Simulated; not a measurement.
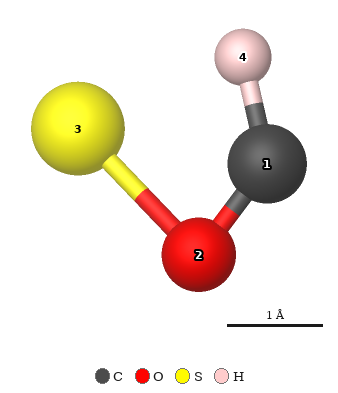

**Figure 1.** The input geometry (ball-and-stick view, seen at a tilt; atoms are numbered from 1 in the order of the input).

# Run report: CHOS (charge +1), molecular dynamics (part 1 of 3)

The run: molecular dynamics of CHOS, charge +1. Method and program: RKS PBE0/6-31G*.

It belongs to a series of runs on one base structure; here: dynamics from the highest image of the converged band. Figures and captions count atoms from 1; the log counts them from 0 in places.

### The input
```yaml
crystal:
  periodic: [false, false, false]
  atoms:
    - { symbol: C, position_ang: [-0.131849, 0.692872, -0.318068] }
    - { symbol: O, position_ang: [-1.09159, -0.000656, -0.13672] }
    - { symbol: S, position_ang: [0.23323, -1.167566, 0.53793] }
    - { symbol: H, position_ang: [0.990209, 0.475349, -0.083142] }
total_charge: 1
basis:
  gaussian: { orbitals: "6-31G*" }
hamiltonian:
  xc: pbe0
md:
  timestep: 0.5
  n_steps: 200
  ensemble: nve
  temperature: 300.0
  initial_velocities: maxwell_boltzmann
  seed: 9164
```

Launched with:
```bash
dft run input.yaml --threads 1 --pin off --max-ram 2048MiB --backend cpu --events-out ev --progress --plain --runs-dir out
```

### Output
```
Engine: dft, aarch64-unknown-linux-gnu
Functional definition: PBE0
  parameter a = 0.25
  parameter kappa = 0.804
  parameter beta = 0.06672455060314922
  exchange = (1 - a)*pbe_x(kappa = kappa, mu = beta*pi^2/3) + a*exact_x
  correlation = pbe_c(beta = beta)
509 factors; integrals over basis functions are off by at most 4.7e-4 eV
mean field evaluation 1: about -13905.3737 eV, gradient 6.4e1 eV
mean field evaluation 2: about -13869.8530 eV, gradient 1.4e2 eV
mean field evaluation 4: about -13913.3855 eV, gradient 4.0e0 eV
mean field evaluation 8: about -13913.4201 eV, gradient 2.3e-1 eV
mean field -13913.42022611 eV, -511.3087624546 hartree, gradient 6.6e-5 eV, S^2 0.000000; 0 other end points of the search recorded, 0 dependent functions left out
the calculation of the forces begins
reference -13913.42024081 eV, -511.3087629950 hartree; 15, 15 occupied and 36, 36 virtual orbitals, 509 factors
md step     0: t =     0.00 fs  T =   300.0 K  F+E_penalty+E_count = -13913.42022611 eV  E_kin = 0.077556 eV  conserved = -13913.34267011 eV  (25 SCF iters)
these checks for a lower state are left out or cut short: starts, cluster_reference, orbital_swaps, neighbouring_geometries, increment
509 factors; integrals over basis functions are off by at most 4.7e-4 eV
mean field evaluation 16: about -13913.4171 eV, gradient 6.2e-1 eV
mean field -13913.41804029 eV, -511.3086821273 hartree, gradient 5.5e-5 eV, S^2 0.000000; 0 other end points of the search recorded, 0 dependent functions left out
the calculation of the forces begins
reference -13913.41805500 eV, -511.3086826676 hartree; 15, 15 occupied and 36, 36 virtual orbitals, 509 factors
md step     1: t =     0.50 fs  T =   291.7 K  F+E_penalty+E_count = -13913.41804029 eV  E_kin = 0.075406 eV  conserved = -13913.34263386 eV  (27 SCF iters)
[... from here on the SCF iterations and repeated set-up lines of each step are left out, up to the last step ...]
md step     2: t =     1.00 fs  T =   268.4 K  F+E_penalty+E_count = -13913.41194515 eV  E_kin = 0.069384 eV  conserved = -13913.34256145 eV  (27 SCF iters)
md step     3: t =     1.50 fs  T =   234.3 K  F+E_penalty+E_count = -13913.40303280 eV  E_kin = 0.060566 eV  conserved = -13913.34246681 eV  (27 SCF iters)
md step     4: t =     2.00 fs  T =   194.9 K  F+E_penalty+E_count = -13913.39275603 eV  E_kin = 0.050389 eV  conserved = -13913.34236735 eV  (27 SCF iters)
md step     5: t =     2.50 fs  T =   156.2 K  F+E_penalty+E_count = -13913.38265590 eV  E_kin = 0.040376 eV  conserved = -13913.34228014 eV  (27 SCF iters)
md step     6: t =     3.00 fs  T =   123.3 K  F+E_penalty+E_count = -13913.37409443 eV  E_kin = 0.031877 eV  conserved = -13913.34221760 eV  (27 SCF iters)
md step     7: t =     3.50 fs  T =   100.1 K  F+E_penalty+E_count = -13913.36805627 eV  E_kin = 0.025871 eV  conserved = -13913.34218509 eV  (25 SCF iters)
md step     8: t =     4.00 fs  T =    88.5 K  F+E_penalty+E_count = -13913.36506099 eV  E_kin = 0.022881 eV  conserved = -13913.34218007 eV  (24 SCF iters)
md step     9: t =     4.50 fs  T =    89.0 K  F+E_penalty+E_count = -13913.36519326 eV  E_kin = 0.022998 eV  conserved = -13913.34219495 eV  (27 SCF iters)
md step    10: t =     5.00 fs  T =   100.6 K  F+E_penalty+E_count = -13913.36821612 eV  E_kin = 0.025996 eV  conserved = -13913.34222010 eV  (27 SCF iters)
md step    11: t =     5.50 fs  T =   121.7 K  F+E_penalty+E_count = -13913.37371652 eV  E_kin = 0.031469 eV  conserved = -13913.34224740 eV  (27 SCF iters)
md step    12: t =     6.00 fs  T =   150.7 K  F+E_penalty+E_count = -13913.38123227 eV  E_kin = 0.038960 eV  conserved = -13913.34227198 eV  (27 SCF iters)
md step    13: t =     6.50 fs  T =   185.8 K  F+E_penalty+E_count = -13913.39033238 eV  E_kin = 0.048040 eV  conserved = -13913.34229237 eV  (27 SCF iters)
md step    14: t =     7.00 fs  T =   225.7 K  F+E_penalty+E_count = -13913.40064695 eV  E_kin = 0.058337 eV  conserved = -13913.34230946 eV  (27 SCF iters)
md step    15: t =     7.50 fs  T =   269.0 K  F+E_penalty+E_count = -13913.41186087 eV  E_kin = 0.069536 eV  conserved = -13913.34232465 eV  (27 SCF iters)
md step    16: t =     8.00 fs  T =   314.7 K  F+E_penalty+E_count = -13913.42369587 eV  E_kin = 0.081356 eV  conserved = -13913.34233955 eV  (27 SCF iters)
md step    17: t =     8.50 fs  T =   361.8 K  F+E_penalty+E_count = -13913.43589646 eV  E_kin = 0.093544 eV  conserved = -13913.34235293 eV  (27 SCF iters)
md step    18: t =     9.00 fs  T =   409.6 K  F+E_penalty+E_count = -13913.44824176 eV  E_kin = 0.105879 eV  conserved = -13913.34236294 eV  (26 SCF iters)
md step    19: t =     9.50 fs  T =   457.3 K  F+E_penalty+E_count = -13913.46057934 eV  E_kin = 0.118213 eV  conserved = -13913.34236592 eV  (26 SCF iters)
md step    20: t =    10.00 fs  T =   504.9 K  F+E_penalty+E_count = -13913.47288278 eV  E_kin = 0.130526 eV  conserved = -13913.34235721 eV  (26 SCF iters)
md step    21: t =    10.50 fs  T =   553.1 K  F+E_penalty+E_count = -13913.48532167 eV  E_kin = 0.142989 eV  conserved = -13913.34233260 eV  (26 SCF iters)
md step    22: t =    11.00 fs  T =   603.6 K  F+E_penalty+E_count = -13913.49832702 eV  E_kin = 0.156038 eV  conserved = -13913.34228932 eV  (26 SCF iters)
md step    23: t =    11.50 fs  T =   659.2 K  F+E_penalty+E_count = -13913.51263408 eV  E_kin = 0.170406 eV  conserved = -13913.34222781 eV  (27 SCF iters)
md step    24: t =    12.00 fs  T =   723.8 K  F+E_penalty+E_count = -13913.52927978 eV  E_kin = 0.187127 eV  conserved = -13913.34215246 eV  (27 SCF iters)
md step    25: t =    12.50 fs  T =   802.5 K  F+E_penalty+E_count = -13913.54953749 eV  E_kin = 0.207464 eV  conserved = -13913.34207394 eV  (27 SCF iters)
md step    26: t =    13.00 fs  T =   900.3 K  F+E_penalty+E_count = -13913.57476742 eV  E_kin = 0.232758 eV  conserved = -13913.34200923 eV  (27 SCF iters)
md step    27: t =    13.50 fs  T =  1021.9 K  F+E_penalty+E_count = -13913.60617508 eV  E_kin = 0.264192 eV  conserved = -13913.34198288 eV  (26 SCF iters)
md step    28: t =    14.00 fs  T =  1169.9 K  F+E_penalty+E_count = -13913.64447227 eV  E_kin = 0.302446 eV  conserved = -13913.34202577 eV  (26 SCF iters)
md step    29: t =    14.50 fs  T =  1343.4 K  F+E_penalty+E_count = -13913.68946150 eV  E_kin = 0.347291 eV  conserved = -13913.34217090 eV  (26 SCF iters)
md step    30: t =    15.00 fs  T =  1536.3 K  F+E_penalty+E_count = -13913.73961076 eV  E_kin = 0.397169 eV  conserved = -13913.34244190 eV  (26 SCF iters)
md step    31: t =    15.50 fs  T =  1736.6 K  F+E_penalty+E_count = -13913.79178628 eV  E_kin = 0.448955 eV  conserved = -13913.34283112 eV  (26 SCF iters)
md step    32: t =    16.00 fs  T =  1927.1 K  F+E_penalty+E_count = -13913.84146377 eV  E_kin = 0.498199 eV  conserved = -13913.34326472 eV  (26 SCF iters)
md step    33: t =    16.50 fs  T =  2089.9 K  F+E_penalty+E_count = -13913.88386679 eV  E_kin = 0.540287 eV  conserved = -13913.34358028 eV  (25 SCF iters)
md step    34: t =    17.00 fs  T =  2215.4 K  F+E_penalty+E_count = -13913.91627644 eV  E_kin = 0.572715 eV  conserved = -13913.34356173 eV  (25 SCF iters)
md step    35: t =    17.50 fs  T =  2312.4 K  F+E_penalty+E_count = -13913.94089447 eV  E_kin = 0.597814 eV  conserved = -13913.34308069 eV  (27 SCF iters)
md step    36: t =    18.00 fs  T =  2413.4 K  F+E_penalty+E_count = -13913.96621166 eV  E_kin = 0.623910 eV  conserved = -13913.34230198 eV  (27 SCF iters)
md step    37: t =    18.50 fs  T =  2562.6 K  F+E_penalty+E_count = -13914.00421948 eV  E_kin = 0.662495 eV  conserved = -13913.34172451 eV  (27 SCF iters)
md step    38: t =    19.00 fs  T =  2790.3 K  F+E_penalty+E_count = -13914.06321854 eV  E_kin = 0.721351 eV  conserved = -13913.34186770 eV  (25 SCF iters)
md step    39: t =    19.50 fs  T =  3086.5 K  F+E_penalty+E_count = -13914.14072682 eV  E_kin = 0.797924 eV  conserved = -13913.34280308 eV  (27 SCF iters)
md step    40: t =    20.00 fs  T =  3398.9 K  F+E_penalty+E_count = -13914.22272904 eV  E_kin = 0.878674 eV  conserved = -13913.34405534 eV  (28 SCF iters)
md step    41: t =    20.50 fs  T =  3657.2 K  F+E_penalty+E_count = -13914.29046051 eV  E_kin = 0.945453 eV  conserved = -13913.34500769 eV  (28 SCF iters)
md step    42: t =    21.00 fs  T =  3806.1 K  F+E_penalty+E_count = -13914.32928213 eV  E_kin = 0.983954 eV  conserved = -13913.34532814 eV  (28 SCF iters)
md step    43: t =    21.50 fs  T =  3824.1 K  F+E_penalty+E_count = -13914.33366926 eV  E_kin = 0.988609 eV  conserved = -13913.34506060 eV  (28 SCF iters)
md step    44: t =    22.00 fs  T =  3722.8 K  F+E_penalty+E_count = -13914.30685856 eV  E_kin = 0.962409 eV  conserved = -13913.34444919 eV  (28 SCF iters)
md step    45: t =    22.50 fs  T =  3534.5 K  F+E_penalty+E_count = -13914.25746768 eV  E_kin = 0.913727 eV  conserved = -13913.34374110 eV  (28 SCF iters)
md step    46: t =    23.00 fs  T =  3298.6 K  F+E_penalty+E_count = -13914.19586347 eV  E_kin = 0.852765 eV  conserved = -13913.34309859 eV  (27 SCF iters)
md step    47: t =    23.50 fs  T =  3052.3 K  F+E_penalty+E_count = -13914.13167082 eV  E_kin = 0.789077 eV  conserved = -13913.34259334 eV  (29 SCF iters)
md step    48: t =    24.00 fs  T =  2825.1 K  F+E_penalty+E_count = -13914.07258735 eV  E_kin = 0.730349 eV  conserved = -13913.34223856 eV  (28 SCF iters)
md step    49: t =    24.50 fs  T =  2638.4 K  F+E_penalty+E_count = -13914.02410153 eV  E_kin = 0.682084 eV  conserved = -13913.34201711 eV  (28 SCF iters)
md step    50: t =    25.00 fs  T =  2505.7 K  F+E_penalty+E_count = -13913.98967962 eV  E_kin = 0.647776 eV  conserved = -13913.34190383 eV  (28 SCF iters)
md step    51: t =    25.50 fs  T =  2434.0 K  F+E_penalty+E_count = -13913.97110502 eV  E_kin = 0.629229 eV  conserved = -13913.34187609 eV  (27 SCF iters)
md step    52: t =    26.00 fs  T =  2424.9 K  F+E_penalty+E_count = -13913.96880053 eV  E_kin = 0.626881 eV  conserved = -13913.34191922 eV  (27 SCF iters)
md step    53: t =    26.50 fs  T =  2475.7 K  F+E_penalty+E_count = -13913.98204583 eV  E_kin = 0.640017 eV  conserved = -13913.34202872 eV  (27 SCF iters)
md step    54: t =    27.00 fs  T =  2579.4 K  F+E_penalty+E_count = -13914.00904990 eV  E_kin = 0.666838 eV  conserved = -13913.34221239 eV  (27 SCF iters)
md step    55: t =    27.50 fs  T =  2724.6 K  F+E_penalty+E_count = -13914.04685761 eV  E_kin = 0.704368 eV  conserved = -13913.34248947 eV  (27 SCF iters)
md step    56: t =    28.00 fs  T =  2894.2 K  F+E_penalty+E_count = -13914.09110388 eV  E_kin = 0.748217 eV  conserved = -13913.34288730 eV  (27 SCF iters)
md step    57: t =    28.50 fs  T =  3064.6 K  F+E_penalty+E_count = -13914.13568708 eV  E_kin = 0.792259 eV  conserved = -13913.34342773 eV  (25 SCF iters)
md step    58: t =    29.00 fs  T =  3204.7 K  F+E_penalty+E_count = -13914.17257350 eV  E_kin = 0.828472 eV  conserved = -13913.34410102 eV  (27 SCF iters)
md step    59: t =    29.50 fs  T =  3277.7 K  F+E_penalty+E_count = -13914.19216114 eV  E_kin = 0.847345 eV  conserved = -13913.34481635 eV  (27 SCF iters)
md step    60: t =    30.00 fs  T =  3247.6 K  F+E_penalty+E_count = -13914.18490632 eV  E_kin = 0.839558 eV  conserved = -13913.34534878 eV  (28 SCF iters)
md step    61: t =    30.50 fs  T =  3092.9 K  F+E_penalty+E_count = -13914.14490595 eV  E_kin = 0.799570 eV  conserved = -13913.34533593 eV  (28 SCF iters)
md step    62: t =    31.00 fs  T =  2827.0 K  F+E_penalty+E_count = -13914.07526330 eV  E_kin = 0.730840 eV  conserved = -13913.34442357 eV  (28 SCF iters)
md step    63: t =    31.50 fs  T =  2515.0 K  F+E_penalty+E_count = -13913.99280792 eV  E_kin = 0.650187 eV  conserved = -13913.34262075 eV  (28 SCF iters)
md step    64: t =    32.00 fs  T =  2268.2 K  F+E_penalty+E_count = -13913.92701569 eV  E_kin = 0.586385 eV  conserved = -13913.34063078 eV  (29 SCF iters)
md step    65: t =    32.50 fs  T =  2202.0 K  F+E_penalty+E_count = -13913.90889221 eV  E_kin = 0.569265 eV  conserved = -13913.33962758 eV  (29 SCF iters)
md step    66: t =    33.00 fs  T =  2372.7 K  F+E_penalty+E_count = -13913.95371205 eV  E_kin = 0.613378 eV  conserved = -13913.34033366 eV  (29 SCF iters)
md step    67: t =    33.50 fs  T =  2740.1 K  F+E_penalty+E_count = -13914.05069178 eV  E_kin = 0.708377 eV  conserved = -13913.34231523 eV  (29 SCF iters)
md step    68: t =    34.00 fs  T =  3190.5 K  F+E_penalty+E_count = -13914.16921017 eV  E_kin = 0.824814 eV  conserved = -13913.34439624 eV  (29 SCF iters)
md step    69: t =    34.50 fs  T =  3598.5 K  F+E_penalty+E_count = -13914.27593233 eV  E_kin = 0.930277 eV  conserved = -13913.34565498 eV  (29 SCF iters)
md step    70: t =    35.00 fs  T =  3880.0 K  F+E_penalty+E_count = -13914.34893857 eV  E_kin = 1.003046 eV  conserved = -13913.34589282 eV  (28 SCF iters)
md step    71: t =    35.50 fs  T =  4008.3 K  F+E_penalty+E_count = -13914.38163666 eV  E_kin = 1.036229 eV  conserved = -13913.34540800 eV  (29 SCF iters)
md step    72: t =    36.00 fs  T =  4001.3 K  F+E_penalty+E_count = -13914.37901677 eV  E_kin = 1.034413 eV  conserved = -13913.34460402 eV  (28 SCF iters)
md step    73: t =    36.50 fs  T =  3899.3 K  F+E_penalty+E_count = -13914.35180856 eV  E_kin = 1.008037 eV  conserved = -13913.34377200 eV  (30 SCF iters)
md step    74: t =    37.00 fs  T =  3747.8 K  F+E_penalty+E_count = -13914.31194814 eV  E_kin = 0.968890 eV  conserved = -13913.34305766 eV  (30 SCF iters)
md step    75: t =    37.50 fs  T =  3588.2 K  F+E_penalty+E_count = -13914.27011338 eV  E_kin = 0.927609 eV  conserved = -13913.34250473 eV  (26 SCF iters)
md step    76: t =    38.00 fs  T =  3453.2 K  F+E_penalty+E_count = -13914.23481678 eV  E_kin = 0.892709 eV  conserved = -13913.34210744 eV  (30 SCF iters)
md step    77: t =    38.50 fs  T =  3367.2 K  F+E_penalty+E_count = -13914.21232109 eV  E_kin = 0.870478 eV  conserved = -13913.34184350 eV  (30 SCF iters)
md step    78: t =    39.00 fs  T =  3346.6 K  F+E_penalty+E_count = -13914.20686265 eV  E_kin = 0.865170 eV  conserved = -13913.34169236 eV  (30 SCF iters)
md step    79: t =    39.50 fs  T =  3401.1 K  F+E_penalty+E_count = -13914.22089813 eV  E_kin = 0.879256 eV  conserved = -13913.34164240 eV  (31 SCF iters)
md step    80: t =    40.00 fs  T =  3533.8 K  F+E_penalty+E_count = -13914.25524787 eV  E_kin = 0.913554 eV  conserved = -13913.34169340 eV  (29 SCF iters)
md step    81: t =    40.50 fs  T =  3741.4 K  F+E_penalty+E_count = -13914.30908861 eV  E_kin = 0.967232 eV  conserved = -13913.34185655 eV  (29 SCF iters)
md step    82: t =    41.00 fs  T =  4013.8 K  F+E_penalty+E_count = -13914.37979121 eV  E_kin = 1.037638 eV  conserved = -13913.34215294 eV  (28 SCF iters)
md step    83: t =    41.50 fs  T =  4332.5 K  F+E_penalty+E_count = -13914.46263357 eV  E_kin = 1.120026 eV  conserved = -13913.34260770 eV  (28 SCF iters)
md step    84: t =    42.00 fs  T =  4669.8 K  F+E_penalty+E_count = -13914.55048311 eV  E_kin = 1.207247 eV  conserved = -13913.34323598 eV  (28 SCF iters)
md step    85: t =    42.50 fs  T =  4988.6 K  F+E_penalty+E_count = -13914.63366649 eV  E_kin = 1.289649 eV  conserved = -13913.34401731 eV  (28 SCF iters)
md step    86: t =    43.00 fs  T =  5243.6 K  F+E_penalty+E_count = -13914.70043327 eV  E_kin = 1.355582 eV  conserved = -13913.34485142 eV  (28 SCF iters)
md step    87: t =    43.50 fs  T =  5388.8 K  F+E_penalty+E_count = -13914.73863302 eV  E_kin = 1.393119 eV  conserved = -13913.34551445 eV  (28 SCF iters)
md step    88: t =    44.00 fs  T =  5390.4 K  F+E_penalty+E_count = -13914.73918273 eV  E_kin = 1.393519 eV  conserved = -13913.34566351 eV  (29 SCF iters)
md step    89: t =    44.50 fs  T =  5245.7 K  F+E_penalty+E_count = -13914.70109106 eV  E_kin = 1.356116 eV  conserved = -13913.34497486 eV  (30 SCF iters)
md step    90: t =    45.00 fs  T =  4999.2 K  F+E_penalty+E_count = -13914.63584953 eV  E_kin = 1.292398 eV  conserved = -13913.34345183 eV  (30 SCF iters)
```

The PBE0/6-31G* dynamics run behind this (4 atoms in its input) needed 5.8 min on one thread of Arm Neoverse N1, with a peak memory of 0.1 GiB. The host was shared with other jobs. The program was a development build.
